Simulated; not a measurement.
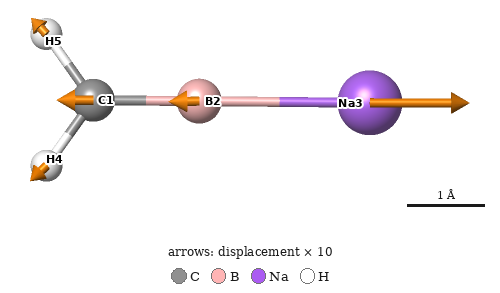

A relaxation of CH$_{2}$BNa. The starting structure is drawn; orange arrows show the displacements, magnified 10 times. The two geometries are superimposed by the best rigid fit.

The picture is a ball-and-stick view, seen at a tilt.

These are results of RKS PBE0-D4/def2-TZVP, not measurements. (force threshold 0.005 eV/Å; at most 200 steps)

Q: Which element moves most?

A: Sodium: up to 0.13 Å, against 0.05 Å for carbon.

Q: What happened in the run?

A: The energy falls by 0.091 eV in 5 accepted moves (6 points after the start). Largest force component: 0.7 eV/Å at the start, 0.00082 eV/Å at the end. The line search rejected the trial step at point 3 of the run, counted from 0. Na3 moves most after the best rigid fit: 0.13 Å. By element the largest moves are Na 0.13 Å, C 0.05 Å, B 0.04 Å, H 0.03 Å. Among the contacts that change: B2–Na3 2.243 → 2.416 Å, C1–B2 1.392 → 1.400 Å. Bond angles that change, for instance: H4–C1–H5 110.9° → 114.6°. The run took 12 s on 2 threads of Arm Neoverse V1, on a shared host.
